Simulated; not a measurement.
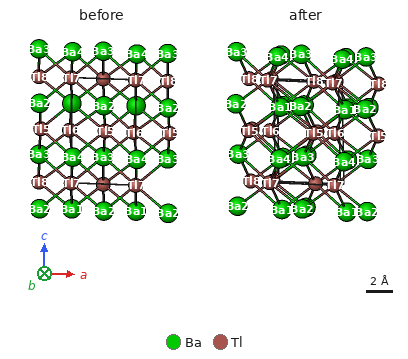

The structure of solid BaTl (a generated structure, set up in P1) (coarse preliminary run) before (left) and after (right) a relaxation, at one scale.

The picture is a ball-and-stick view of the cell of the calculation, seen along the b axis.

All numbers below come from DFT PBE, scalar-relativistic, plane waves, PAW. (plane-wave cutoff 420 eV; k-point mesh 4 × 4 × 4; occupations gaussian; smearing width 0.2 eV; no spin polarisation; cell and atoms relaxed; force threshold 0.025 eV/Å; at most 60 steps)

Question: What changed between the two?

Answer: The run was cut off at its time limit before the relaxation converged, so the last structure is only a point on the way. The largest move relative to the cell is that of Tl8, 0.51 Å roughly along +a. Largest moves by element: Tl 0.51 Å, Ba 0.44 Å. The volume changes by −3.4 %, with a 5.126 → 5.164 Å (+0.7 %), b 8.973 → 8.825 Å (−1.6 %), c 8.918 → 8.644 Å (−3.1 %), α 109.8° → 108.6°, β 91.9° → 93.7°, γ 90.2° → 86.6°. Near-neighbour distances that change, for instance: Ba4–Tl5 3.748 → 3.575 Å, Ba1–Tl8 3.481 → 3.639 Å, Ba3–Tl7 3.720 → 3.583 Å, Ba3–Tl6 3.448 → 3.583 Å. Bond angles that change, for instance: Tl5–Ba2–Tl8 178.7° → 151.4°, Ba2–Tl8–Ba3 177.7° → 151.9°, Tl5–Ba3–Tl8 176.8° → 151.2°. The space group stays P1 (No. 1). Over 3 geometry steps the energy falls by 82.4 meV per atom. Largest force component: 0.2 eV/Å at the start, 0.21 eV/Å at the end. Pressure: −0.06 GPa at the start and −0.43 GPa at the end.

Time and hardware: the PBE cell relaxation behind this (8 atoms in its input) was stopped at its time limit after 5 min of wall time on one thread of Intel Xeon Platinum 8488C (Sapphire Rapids), with a peak memory of 0.87 GiB. Launch command: `dft run input.yaml --threads 1 --pin off --max-ram 2048MiB --backend cpu --events-out ev --progress --plain --runs-dir out`. The host was shared with other jobs. The program was a development build.
